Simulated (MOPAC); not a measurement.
Single-point calculation of CH6AlNS (charge +1)

- system: CH6AlNS, charge +1, multiplicity 2
- method: MNDOD, unrestricted (MOPAC 23.2.5)

The geometry was optimised with MNDOD.

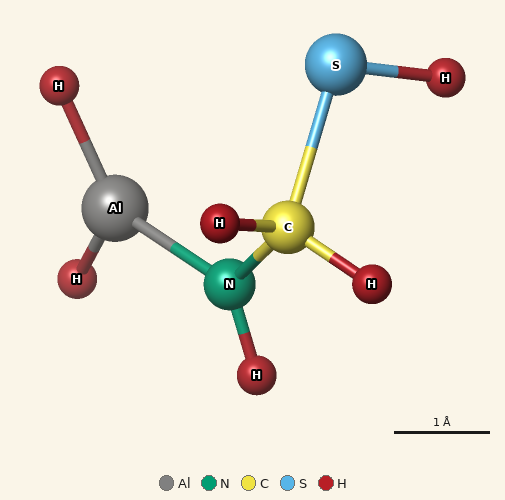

**Figure 1.** The structure (ball-and-stick view, seen at a tilt). Sticks mark near contacts. Bond lengths as drawn: Al–H 1.44 to 1.45 Å, Al–N 1.84 Å, C–H 1.12 to 1.13 Å, C–N 1.46 Å, C–S 1.82 Å, H–N 1.01 Å and H–S 1.34 Å.

## Input file (calc.mop)
```
MNDOD CHARGE=1 DISP 1SCF DOUBLET UHF AUX(PRECISION=9) THREADS=1
CH6AlNS energy

Al -0.851766 1 1.518643 1 -0.259864 1
N -0.186106 1 0.135925 1 0.750748 1
C 0.847695 1 -0.813541 1 0.349933 1
S 0.581960 1 -1.361545 1 -1.364106 1
H -0.285835 1 1.898218 1 -1.531458 1
H -1.955051 1 2.272337 1 0.296488 1
H -0.498111 1 -0.019829 1 1.696202 1
H 0.867360 1 -1.701374 1 1.036978 1
H 1.875769 1 -0.355626 1 0.387997 1
H -0.375212 1 -2.288663 1 -1.253791 1
```

Run as:
```bash
mopac calc.mop
```

## The program's output
```
MOPAC v23.2.5
MNDOD CALCULATION RESULTS

 *  MNDOD      - The MNDOD Hamiltonian to be used
 *  DOUBLET    - SPIN STATE DEFINED AS A DOUBLET
 *  UHF        - UNRESTRICTED HARTREE-FOCK CALCULATION
 *
 *
 *
 *                 CHARGE ON SYSTEM = +1
 *
 *
 *
 *  1SCF       - DO 1 SCF AND THEN STOP
 *  THREADS=1  - MULTI-THREADING NOT USED
 *  AUX        - OUTPUT AUXILIARY INFORMATION
 *  DISP       - PRINT DISPERSION AND HYDROGEN BOND ENERGIES
MNDOD CHARGE=1 DISP 1SCF DOUBLET UHF AUX(PRECISION=9) THREADS=1
 CH6AlNS energy

   ATOM   CHEMICAL          X               Y               Z
  NUMBER   SYMBOL      (ANGSTROMS)     (ANGSTROMS)     (ANGSTROMS)

     1      Al         -0.85176600  *   1.51864300  *  -0.25986400  *
     2       N         -0.18610600  *   0.13592500  *   0.75074800  *
     3       C          0.84769500  *  -0.81354100  *   0.34993300  *
     4       S          0.58196000  *  -1.36154500  *  -1.36410600  *
     5       H         -0.28583500  *   1.89821800  *  -1.53145800  *
     6       H         -1.95505100  *   2.27233700  *   0.29648800  *
     7       H         -0.49811100  *  -0.01982900  *   1.69620200  *
     8       H          0.86736000  *  -1.70137400  *   1.03697800  *
     9       H          1.87576900  *  -0.35562600  *   0.38799700  *
    10       H         -0.37521200  *  -2.28866300  *  -1.25379100  *

          CARTESIAN COORDINATES

    NO.       ATOM           X           Y           Z

     1        Al         -0.8518      1.5186     -0.2599
     2         N         -0.1861      0.1359      0.7507
     3         C          0.8477     -0.8135      0.3499
     4         S          0.5820     -1.3615     -1.3641
     5         H         -0.2858      1.8982     -1.5315
     6         H         -1.9551      2.2723      0.2965
     7         H         -0.4981     -0.0198      1.6962
     8         H          0.8674     -1.7014      1.0370
     9         H          1.8758     -0.3556      0.3880
    10         H         -0.3752     -2.2887     -1.2538

           Empirical Formula: C H6 N Al S  =    10 atoms

      MOLECULAR POINT GROUP   :   C1

 DOUBLET STATE CALCULATION

          UHF CALCULATION, NO. OF ALPHA ELECTRONS =   12
                           NO. OF BETA  ELECTRONS =   11

 -------------------------------------------------------------------------------
 MNDOD CHARGE=1 DISP 1SCF DOUBLET UHF AUX(PRECISION=9) THREADS=1
 CH6AlNS energy

     1SCF WAS SPECIFIED, SO BFGS WAS NOT USED
     SCF FIELD WAS ACHIEVED

                              MNDOD CALCULATION

          FINAL HEAT OF FORMATION =        211.52564 KCAL/MOL =     885.02328 KJ/MOL

          TOTAL ENERGY            =     -14958.81768 KCAL/MOL = ELECTRONIC ENERGY + CORE-CORE REPULSION
          ENERGY OF ATOMS         =      15170.34332 KCAL/MOL
                              SUM =        211.52564 KCAL/MOL
          DISPERSION ENERGY       =          0.00000 KCAL/MOL
                              SUM =        211.52564 KCAL/MOL = FINAL HEAT OF FORMATION

          TOTAL ENERGY            =       -648.66301 EV
          ELECTRONIC ENERGY       =      -2034.34302 EV
          CORE-CORE REPULSION     =       1385.68001 EV
          COSMO AREA              =        131.51 SQUARE ANGSTROMS
          COSMO VOLUME            =        124.23 CUBIC ANGSTROMS

          IONIZATION POTENTIAL    =         15.317085 EV
          ALPHA SOMO LUMO (EV)    =        -15.398 -5.047
          BETA  SOMO LUMO (EV)    =        -15.317 -8.569
          NO. OF ALPHA ELECTRONS  =         12
          NO. OF BETA  ELECTRONS  =         11
          MOLECULAR WEIGHT        =         91.1066         POINT GROUP:  C1

          MOLECULAR DIMENSIONS (Angstroms)

            Atom       Atom       Distance
            H    10    H     6     5.06971
            H     7    H     5     3.69994
            H     9    H     6     2.96498

          SCF CALCULATIONS        =          1

          WALL-CLOCK TIME         =      0.023 SECONDS
          COMPUTATION TIME        =      0.023 SECONDS

   ATOM   CHEMICAL          X               Y               Z
  NUMBER   SYMBOL      (ANGSTROMS)     (ANGSTROMS)     (ANGSTROMS)

     1      Al         -0.85176600  *   1.51864300  *  -0.25986400  *
     2       N         -0.18610600  *   0.13592500  *   0.75074800  *
     3       C          0.84769500  *  -0.81354100  *   0.34993300  *
     4       S          0.58196000  *  -1.36154500  *  -1.36410600  *
     5       H         -0.28583500  *   1.89821800  *  -1.53145800  *
     6       H         -1.95505100  *   2.27233700  *   0.29648800  *
     7       H         -0.49811100  *  -0.01982900  *   1.69620200  *
     8       H          0.86736000  *  -1.70137400  *   1.03697800  *
     9       H          1.87576900  *  -0.35562600  *   0.38799700  *
    10       H         -0.37521200  *  -2.28866300  *  -1.25379100  *

                             CARTESIAN COORDINATES

   1   Al       -0.851766000     1.518643000    -0.259864000
   2    N       -0.186106000     0.135925000     0.750748000
   3    C        0.847695000    -0.813541000     0.349933000
   4    S        0.581960000    -1.361545000    -1.364106000
   5    H       -0.285835000     1.898218000    -1.531458000
   6    H       -1.955051000     2.272337000     0.296488000
   7    H       -0.498111000    -0.019829000     1.696202000
   8    H        0.867360000    -1.701374000     1.036978000
   9    H        1.875769000    -0.355626000     0.387997000
  10    H       -0.375212000    -2.288663000    -1.253791000

           Empirical Formula: C H6 N Al S  =    10 atoms

      MOLECULAR POINT GROUP   :   C1

          ALPHA EIGENVALUES
 -42.13391 -32.34548 -26.79068 -22.87324 -21.56056 -20.63563 -19.42598 -17.89215
 -17.49275 -16.99889 -15.70729 -15.39829  -5.04722  -4.66573  -3.41539  -2.47231
  -2.04177  -1.27200  -0.89941  -0.52157   0.53331   1.55703   9.30012   9.76596
  10.04397  10.96032  11.05701  12.82665  12.89102  12.95745  13.62442  14.38451

           BETA EIGENVALUES
 -42.06373 -32.10490 -25.65801 -22.75332 -21.30288 -20.60960 -19.18093 -17.54939
 -16.74377 -15.69022 -15.31709  -8.56858  -4.43833  -4.25663  -3.39315  -2.44033
  -2.04108  -1.27212  -0.89964  -0.51541   0.55460   1.57497   9.31884   9.78737
  10.05623  10.96756  11.07483  13.76929  14.16562  14.27686  14.42429  14.82922

              NET ATOMIC CHARGES AND DIPOLE CONTRIBUTIONS

  ATOM NO.   TYPE          CHARGE      No. of ELECS.   s-Pop       p-Pop       d-Pop
    1         Al           0.810616        2.1894     0.80648     1.19161     0.19129
    2          N          -0.516681        5.5167     1.52155     3.99513
    3          C          -0.074877        4.0749     1.25381     2.82107
    4          S           0.976350        5.0237     1.74275     3.21400     0.06690
    5          H          -0.268190        1.2682     1.26819
    6          H          -0.242062        1.2421     1.24206
    7          H           0.206725        0.7933     0.79328
    8          H           0.090760        0.9092     0.90924
    9          H           0.088086        0.9119     0.91191
   10          H          -0.070727        1.0707     1.07073
 DIPOLE           X         Y         Z       TOTAL
 POINT-CHG.     2.864    -5.172    -3.178     6.712
 HYBRID        -0.453    -0.859     1.624     1.892
 SUM            2.411    -6.031    -1.554     6.679

          ATOMIC ORBITAL ELECTRON POPULATIONS

     Atom    s        px        py        pz      x^2-y^2     xz        z^2       yz        xy
    1 Al   0.80648   0.40075   0.32446   0.46640   0.03805   0.03444   0.03846   0.03838   0.04197
    2  N   1.52155   1.40279   1.37647   1.21587
    3  C   1.25381   0.95596   0.95386   0.91125
    4  S   1.74275   1.01796   0.99215   1.20388   0.00200   0.01025   0.02645   0.01451   0.01369
    5  H   1.26819
    6  H   1.24206
    7  H   0.79328
    8  H   0.90924
    9  H   0.91191
   10  H   1.07073

                    (SZ)    =    0.500000
                    (S**2)  =    0.765829

          ATOMIC ORBITAL SPIN POPULATIONS

    Atom   Total    s     px     py     pz   x^2-y^2  xz     z^2    yz     xy
         Atomic
    1 Al -0.0036 -0.001 -0.001 -0.003  0.000 -0.000 -0.000 -0.000  0.001  0.000
    2  N  0.0372  0.004 -0.004  0.028  0.010
    3  C -0.0475 -0.003 -0.007 -0.008 -0.030
    4  S  1.0278  0.064  0.468  0.483  0.011  0.000  0.000  0.001  0.000  0.001
    5  H  0.0043  0.004
    6  H  0.0002  0.000
    7  H  0.0001  0.000
    8  H  0.0111  0.011
    9  H -0.0039 -0.004
   10  H -0.0256 -0.026

 *                    *
 * JOB ENDED NORMALLY *
 *                    *

 TOTAL JOB TIME:             0.04 SECONDS

 == MOPAC DONE ==
```

## Summary

```tsv
quantity	value
outcome	converged
total energy	−23.837926 hartree
dispersion energy	0.000000 hartree
heat of formation	211.53 kcal/mol
basis functions	32
⟨S²⟩	0.766
hardware	1 thread of Arm Neoverse N1, 54 GiB of memory available, shared host
peak memory	0.073 GiB
```

MOPAC's energies along a path are heats of formation.
